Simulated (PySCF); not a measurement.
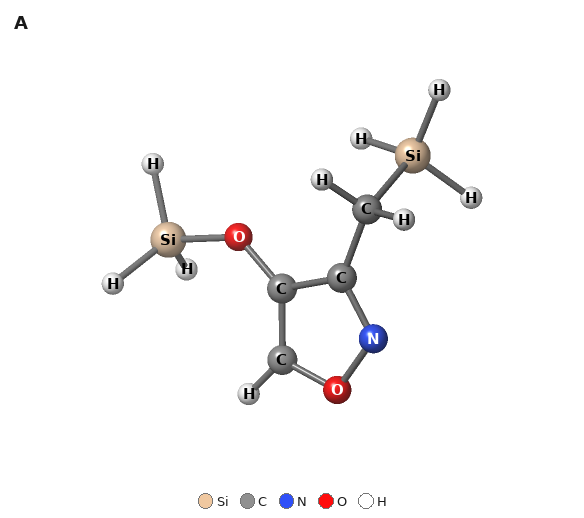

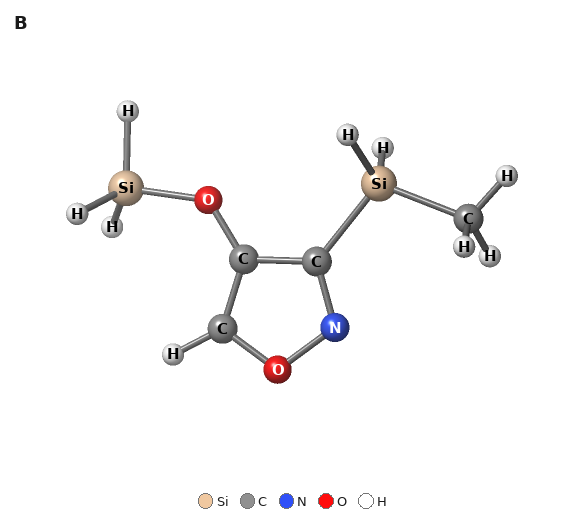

2 stationary structures of one formula. Geometries: GFN2-xTB. Electronic energies: PBE0/pcSseg-1 (PySCF 2.14.0), without zero-point energy. No frequency run is at hand to confirm each as a minimum. Each is one conformer, not always the lowest.

### How are they related?

They are constitutional isomers of C4H9NO2Si2: A `[SiH3]Cc1nocc1O[SiH3]`, B `C[SiH2]c1nocc1O[SiH3]`.

### Rank them by energy, lowest first.

B is lowest; A lies 0.333 eV above it.

The geometry is semi-empirical. Around Si such bond lengths and angles can be off by a tenth of an ångström or more and by several degrees, and values that hang on the shape move with them.

Of two timed runs behind this (PBE0/pcSseg-1 NMR shielding; inputs of 18 atoms), the shorter took 77 s of wall time and the longer 79 s, on one thread of Arm Neoverse N1. The hosts were shared with other jobs, which can slow a run.
